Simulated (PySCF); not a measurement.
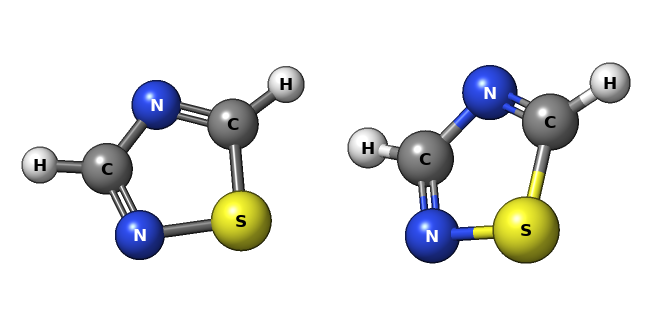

Source: calculation with PySCF.

The same structure drawn twice, from different directions.

Q: Count the atoms of each element.

A: C2H2N2S, 7 atoms: 2 carbon, 2 hydrogen, 2 nitrogen and 1 sulfur.

Q: How many atoms are distinct by symmetry?

A: 7: 1 C, 1 N, 1 C, 1 S, 1 N, 1 H, 1 H.

Q: Does it have rings?

A: Independent rings (smallest set): 1 of 5 members, 1 of them aromatic.

Q: Which point group does it belong to?

A: Cs.

Cost: the PBE0-D3(BJ)/def2-SVP geometry optimisation behind this (7 atoms in its input) took 19 s of wall time on one thread of Arm Neoverse V1, with a peak memory of 0.36 GiB. The host was shared with other jobs, which can slow a run.
